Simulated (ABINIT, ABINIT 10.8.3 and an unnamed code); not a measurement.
## AlGaP2 (zincblende [001] superlattice) (P-4m2): one GW calculation in two programs

Aim: repeat a many-body step on AlGaP2 (zincblende [001] superlattice) (P-4m2) in a second program.

Method: LDA and many-body steps on it, plane waves, in ABINIT 10.8.3 and the unnamed code.

The structure was built from a prototype and need not be the compound's stable phase.

## (1) The structure

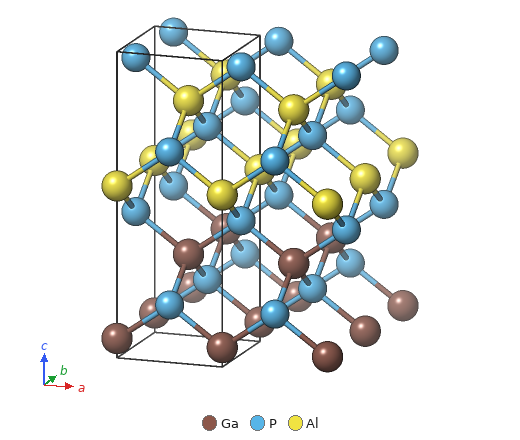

The starting structure, seen slightly off an axis (gallium brown, phosphorus blue, aluminium yellow). 2×2×1 cells are drawn. Some periodic images of atoms are drawn too.

The structure was relaxed with LDA. The structure type comes from a generator and need not be one that this composition takes. The runs that relaxed it are not among those shown.

## (2) Empty states on the mesh, 4×4×1 mesh, 495 bands

This step: ABINIT 10.8.3; DFT, LDA, plane waves, norm-conserving pseudopotentials.

The sums over transitions need many empty states on a uniform mesh; this step solves for them.

File run.abi:

```
acell 3*1.0 Angstrom
rprim 
  3.830688026616 0.000000000000 0.000000000000
  0.000000000000 3.830688026616 0.000000000000
  0.000000000000 0.000000000000 10.811721954757
ntypat 3
znucl 31 15 13
natom 8
typat 1 2 1 2 3 2 3 2
xred 
  -0.000000000000 0.000000000000 0.063441387724
  0.500000000000 0.000000000000 0.187500000000
  0.500000000000 0.500000000000 0.311558612276
  -0.000000000000 0.500000000000 0.436103697688
  -0.000000000000 0.000000000000 0.561612115220
  0.500000000000 0.000000000000 0.687500000000
  0.500000000000 0.500000000000 0.813387884780
  -0.000000000000 0.500000000000 0.938896302312
pp_dirpath "pseudos"
pseudos "Ga.upf, P.upf, Al.upf"
ecut 45
ngkpt 4 4 1
nshiftk 1
shiftk 0 0 0
kptopt 1
chksymbreak 0
iscf -2
irdden 1
istwfk *1
nband 495
nbdbuf 44
tolwfr 1e-09
nstep 60
prtvol 0
indata_prefix "in"
outdata_prefix "out"
tmpdata_prefix "tmp"
```

Started as:

```
$ OMP_NUM_THREADS=1 mpirun -n 4 abinit run.abi > log
```

Numbers of over 12 decimals in the logs are rounded to 6 here.

The program printed:

```text
.Version 10.8.3 of ABINIT. v10.8.2 released Aug 2026.

 Symmetries : space group P-4 m 2 (#115); Bravais tP (primitive tetrag.)
[... echo of the input left out ...]
== DATASET  1 ==================================================================
-   mpi_nproc: 4, omp_nthreads: 1 (-1 if OMP is not activated)

--- !DatasetInfo
iteration_state: {dtset: 1, }
dimensions: {natom: 8, nkpt: 6, mband: 495, nsppol: 1, nspinor: 1, nspden: 1, mpw: 15521, }
cutoff_energies: {ecut:  45.0, pawecutdg:  -1.0, }
[...]
3.96689    3.96690    3.97152    3.97990    3.97990    3.98268    3.99794    3.99796
   4.00355    4.01046    4.01058    4.03583    4.03675    4.03751    4.03802    4.04191
   4.04279    4.04530    4.07158    4.07363    4.07566    4.07923    4.09070
 prteigrs : prtvol=0 or 1, do not print more k-points.

== END DATASET(S) ==============================================================
================================================================================

 -outvars: echo values of variables after computation  --------
            nband         495
             nkpt           6
          spgroup         115
 [... the other variables as echoed above ...]

 Calculation completed.
```

Wall time 23 min (4 MPI ranks of Arm Neoverse V1, shared host); peak memory 1.3 GiB; 1.6 h of CPU time.

This step gave:

```
gap                                                           : 1.370 eV
k of the valence top                                          : 0, 0, 0
k of the conduction bottom                                    : 0.5, 0.5, 0
least direct gap                                              : 1.387 eV
k points computed                                             : 6
lowest point of the top converged band, above the valence top : 98.4353 eV
```

On this mesh the gap is 1.370 eV.

The density comes from a self-consistent run that is not shown.

## (3) Screening, 4×4×1 mesh, 204 bands, screening to 141.5 eV

The RPA dielectric matrix is built and inverted for each q.

This step: RPA screening on LDA, plane waves, norm-conserving pseudopotentials.

Edit run.abi of step 2 so:

```diff
@@ -26,10 +26,11 @@
 chksymbreak 0
-iscf -2
-irdden 1
 istwfk *1
-nband 495
-nbdbuf 44
-tolwfr 1e-09
-nstep 60
-prtvol 0
+occopt 1
+irdwfk 1
+optdriver 3
+nband 204
+ecuteps 5.2
+inclvkb 2
+awtr 1
+symchi 1
 indata_prefix "in"
```

The program printed:

```text
.Version 10.8.3 of ABINIT. v10.8.2 released Aug 2026.

 Symmetries : space group P-4 m 2 (#115); Bravais tP (primitive tetrag.)
[... echo of the input left out ...]
== DATASET  1 ==================================================================
-   mpi_nproc: 4, omp_nthreads: 1 (-1 if OMP is not activated)

--- !DatasetInfo
iteration_state: {dtset: 1, }
dimensions: {natom: 8, nkpt: 6, mband: 204, nsppol: 1, nspinor: 1, nspden: 1, mpw: 15521, }
cutoff_energies: {ecut:  45.0, pawecutdg:  -1.0, }
electrons: {nelect:   6.80000000E+01, charge:   0.00000000E+00, occopt:   1.00000000E+00, tsmear:   1.00000000E-02, }

 SCREENING: Calculation of the susceptibility and dielectric matrices

 Based on a program developped by R.W. Godby, V. Olevano, G. Onida, and L. Reining.
 Incorporated in ABINIT by V. Olevano, G.-M. Rignanese, and M. Torrent.
.Using double precision arithmetic ; gwpc =  8

[... cell and pseudopotentials left out ...]
--------------------------------------------------------------------------------

 ==== K-mesh for the wavefunctions ====
 Number of points in the irreducible wedge :     6
[... list of points left out ...]
 Together with  8 symmetry operations and time-reversal symmetry
 yields    16 points in the full Brillouin Zone.

 ==== Q-mesh for the screening function ====
 Number of points in the irreducible wedge :     6
[... list of points left out ...]
 Together with  8 symmetry operations and time-reversal symmetry
 yields    16 points in the full Brillouin Zone.

 setmesh: FFT mesh size selected  =    40x   40x   96
          total number of points  =       153600

 vcoul_init : cutoff-mode = AUXILIARY_FUNCTION
 q-points for optical limit:   1
     1)      0.000010    0.000020    0.000030

- screening: taking advantage of time-reversal symmetry
- Maximum band index for partially occupied states nbvw = 34
- Remaining bands to be divided among processors   nbcw = 170
- Number of bands treated by each node ~42

 Number of electrons calculated from density =   68.0000; Expected =   68.0000
 average of density, n =  0.063513
 r_s =    1.5548
 omega_plasma =   24.3101 [eV]

 calculating chi0 at frequencies [eV] :
  1    0.000000E+00    0.000000E+00
  2    0.000000E+00    2.431014E+01

--------------------------------------------------------------------------------
  q-point number  1        q = ( 0.000000, 0.000000, 0.000000) [r.l.u.]
--------------------------------------------------------------------------------
[... chi0 elements left out ...]
 For q-point:  0.000010 0.000020 0.000030
  dielectric constant =  11.7711
  dielectric constant without local fields =  13.1545

  Average fulfillment of the sum rule on Im[epsilon] for q-point    1 :     47.14  [%]
[... wings left out ...]
  q-point number  2        q = ( 0.250000, 0.000000, 0.000000) [r.l.u.]
--------------------------------------------------------------------------------
[... chi0 elements left out ...]
  Average fulfillment of the sum rule on Im[epsilon] for q-point    2 :     48.42  [%]

 [... 4 further q-points ...]
```

It took 7.4 min on 4 MPI ranks; peak memory 5.6 GiB; 30 min of CPU time.

Numbers from this step:

```yaml
eps_infinity_with_local_fields_on_this_mesh_along_the_program_s_q_direction: 11.77
the_same_without_local_fields: 13.15
plasma_frequency: 24.31 eV
plane_waves_in_the_screening_matrix: 617
```

Local fields lower ε∞ by 11 %. On a Γ-centred mesh this coarse the value itself is usually too large, while a short band sum pulls it down.

## (4) ABINIT, norm-conserving, Godby-Needs plasmon pole

The self-energy is evaluated for the states that the input lists, and the levels follow from it, in one-shot runs by the linearised quasiparticle equation.

This step: G0W0 on LDA, plane waves, norm-conserving pseudopotentials.

Edit run.abi of step 3 so:

```diff
@@ -29,8 +29,17 @@
 irdwfk 1
-optdriver 3
+optdriver 4
 nband 204
+gwcalctyp 0
+ecutsigx 45
+symsigma 1
+nkptgw 2
+kptgw 
+  0.0000000000 0.0000000000 0.0000000000
+  0.5000000000 0.5000000000 0.0000000000
+bdgw 
+  33 36
+  33 36
 ecuteps 5.2
-inclvkb 2
-awtr 1
-symchi 1
+irdscr 1
+ppmodel 1
 indata_prefix "in"
```

The program printed:

```text
.Version 10.8.3 of ABINIT. v10.8.2 released Aug 2026.

 Symmetries : space group P-4 m 2 (#115); Bravais tP (primitive tetrag.)
[... echo of the input left out ...]
== DATASET  1 ==================================================================
-   mpi_nproc: 4, omp_nthreads: 1 (-1 if OMP is not activated)

--- !DatasetInfo
iteration_state: {dtset: 1, }
dimensions: {natom: 8, nkpt: 6, mband: 204, nsppol: 1, nspinor: 1, nspden: 1, mpw: 15521, }
cutoff_energies: {ecut:  45.0, pawecutdg:  -1.0, }
electrons: {nelect:   6.80000000E+01, charge:   0.00000000E+00, occopt:   1.00000000E+00, tsmear:   1.00000000E-02, }

 SIGMA: Calculation of the GW corrections

 Based on a program developped by R.W. Godby, V. Olevano, G. Onida, and L. Reining.
 Incorporated in ABINIT by V. Olevano, G.-M. Rignanese, and M. Torrent.
.Using double precision arithmetic ; gwpc =  8

[... cell and pseudopotentials left out ...]
--------------------------------------------------------------------------------

 ==== K-mesh for the wavefunctions ====
 Number of points in the irreducible wedge :     6
[... list of points left out ...]
 Together with  8 symmetry operations and time-reversal symmetry
 yields    16 points in the full Brillouin Zone.

 ==== Q-mesh for screening function ====
 Number of points in the irreducible wedge :     6
[... list of points left out ...]
 Together with  8 symmetry operations and time-reversal symmetry
 yields    16 points in the full Brillouin Zone.

 vcoul_init : cutoff-mode = AUXILIARY_FUNCTION
 q-points for optical limit:   1
     1)      0.000010    0.000020    0.000030
 setmesh: FFT mesh size selected  =    48x   48x  128
          total number of points  =       294912

 Number of electrons calculated from density =   68.0000; Expected =   68.0000
 average of density, n =  0.063513
 r_s =    1.5548
 omega_plasma =   24.3101 [eV]

 === KS Band Gaps ===
  >>>> For spin  1
   Minimum direct gap =   1.3873 [eV], located at k-point      :   0.0000  0.0000  0.0000
   Fundamental gap    =   1.3699 [eV], Top of valence bands at :   0.0000  0.0000  0.0000
                                       Bottom of conduction at :   0.5000  0.5000  0.0000
 SIGMA fundamental parameters:
 PLASMON POLE MODEL  1
 number of plane-waves for SigmaX                15521
 number of plane-waves for SigmaC and W            617
 number of plane-waves for wavefunctions         15521
 number of bands                                   204
 number of independent spin polarizations            1
 number of spinorial components                      1
 number of k-points in IBZ                           6
 number of q-points in IBZ                           6
 number of symmetry operations                       8
 number of k-points in BZ                           16
 number of q-points in BZ                           16
 number of frequencies for dSigma/dE                 9
 frequency step for dSigma/dE [eV]                0.25
 number of omega for Sigma on real axis              0
 max omega for Sigma on real axis  [eV]           0.00
 zcut for avoiding poles [eV]                     0.10

 EPSILON^-1 parameters (SCR file):
 dimension of the eps^-1 matrix on file            617
 dimension of the eps^-1 matrix used               617
 number of plane-waves for wavefunctions         15521
 number of bands                                   204
 number of q-points in IBZ                           6
 number of frequencies                               2
 number of real frequencies                          1
 number of imag frequencies                          1

 matrix elements of self-energy operator (all in [eV])

 Perturbative Calculation

--- !SelfEnergy_ee
iteration_state: {dtset: 1, }
kpoint     : [   0.000,    0.000,    0.000, ]
spin       : 1
KS_gap     :    1.387
QP_gap     :    2.143
Delta_QP_KS:    0.756
data: !SigmaeeData |
     Band     E0 <VxcDFT>   SigX SigC(E0)      Z dSigC/dE  Sig(E)    E-E0       E
       33   4.829 -12.652 -14.729   1.514   0.774  -0.291 -13.088  -0.437   4.392
       34   4.829 -12.652 -14.729   1.514   0.774  -0.291 -13.088  -0.437   4.392
       35   6.216  -9.224  -5.205  -3.620   0.800  -0.250  -8.905   0.319   6.535
       36   6.706 -10.703  -6.440  -3.601   0.795  -0.257 -10.177   0.526   7.232

--- !SelfEnergy_ee
iteration_state: {dtset: 1, }
kpoint     : [   0.500,    0.500,    0.000, ]
spin       : 1
KS_gap     :    3.850
QP_gap     :    4.692
Delta_QP_KS:    0.843
data: !SigmaeeData |
     Band     E0 <VxcDFT>   SigX SigC(E0)      Z dSigC/dE  Sig(E)    E-E0       E
       33   2.349 -11.437 -14.336   2.218   0.765  -0.308 -11.958  -0.521   1.828
       34   2.349 -11.437 -14.336   2.218   0.765  -0.308 -11.958  -0.521   1.828
       35   6.199  -9.232  -5.271  -3.559   0.800  -0.250  -8.911   0.322   6.521
       36   6.246  -9.319  -5.351  -3.566   0.800  -0.250  -8.997   0.321   6.568

== END DATASET(S) ==============================================================
================================================================================

 -outvars: echo values of variables after computation  --------
           etotal      0.0000000000E+00
            nband         204
             nkpt           6
          spgroup         115
 [... the other variables as echoed above ...]

 Calculation completed.
```

Elapsed: 56 s, on 4 MPI ranks; peak memory 4.2 GiB; 3.7 min of CPU time.

This step gave:

| Property | Result |
| --- | --- |
| G0W0 gap on the points computed | 2.129 eV |
| starting gap on the mesh | 1.370 eV |
| k of the valence top | 0, 0, 0 |
| k of the conduction bottom | 0.5, 0.5, 0 |
| Z at the valence top | 0.774 |
| Z at the conduction bottom | 0.8 |
| least direct G0W0 gap on the computed points | 2.143 eV |

The gap on the mesh goes from 1.37 eV to 2.13 eV, a correction of +0.76 eV.

(Continued in part 2 of 2.)

[Paths, hosts, dates, memory and timing lines, banners, echoed tables and standing remarks are left out of the program output.]

[Logs are printed without paths, hosts, clocks, repeated set-up lines and the standing remarks that a program may print on its own settings, such as how far it seeks lower states.]

[Runs of the session that timed out or met a known fault of the program may be left out.]

[Hosts, paths, dates, database ids (printed as entryN), source tags and the programs' standing remarks are cut or masked in the printed files.]

[G0W0 gaps are taken among the corrected bands and points alone; a level outside them can change the order at an edge.]

[Where the unnamed code stands beside ABINIT at settings called matched, ABINIT's density can come from a denser mesh and the files from another edition; pairs whose starting gaps differed by over 0.03 eV were left out, so agreement reads better than it is.]
